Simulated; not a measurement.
```
Ga P
1.0
     6.02310    0.00000    0.00000
     0.00000    6.02310    0.00000
     0.00000    0.00000    6.02310
Ga P
4 8
Cartesian
  0.0000 0.0000 0.0000
  3.0116 0.0000 3.0116
  0.0000 3.0116 3.0116
  3.0116 3.0116 0.0000
  0.6095 3.6211 5.4136
  5.4136 2.4020 0.6095
  5.4136 0.6095 3.6211
  0.6095 5.4136 2.4020
  3.6211 5.4136 0.6095
  2.4020 0.6095 5.4136
  3.6211 3.6211 3.6211
  2.4020 2.4020 2.4020
```

Space group Pa-3; a generated structure, not necessarily the stable one.

These are results of DFT PBE, scalar-relativistic, plane waves, PAW, not measurements.

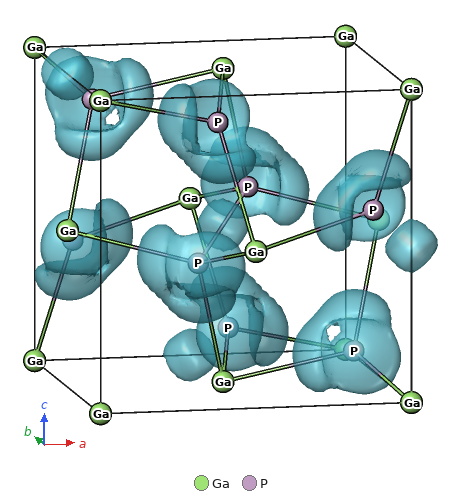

GaP₂. Isosurface of the ELF at 0.8 (cyan), seen slightly off an axis. Only the valence region is drawn (cores and ρ < 0.01 e/Å³ removed). Sticks mark near contacts.

Describe the localisation domains.

At this value the surface marks out four regions between bonded P–P atoms and eight regions wrapped around P (the valence shell of each), counted in one cell of 12 atoms. Any copies at cell faces, edges or corners count once.

Values along some short contacts:
P–P (2.11 Å): the ELF peaks at about 0.90 between the atoms. Ga–P (2.55 Å): the ELF peaks at about 0.90 in the valence shell of P, 0.8 Å from its nucleus, and is about 0.70 at the midpoint.

Run time: the PBE single point behind this (12 atoms in its input) needed 55 s (wall time) on one thread of Intel Xeon 6975P-C (Granite Rapids), with a peak memory of 0.96 GiB. The command was `dft run input.yaml --threads 1 --pin off --max-ram 2560MiB --backend cpu --events-out ev --progress --plain --runs-dir out`. The host was shared, so the time is rough. The program was a development build.
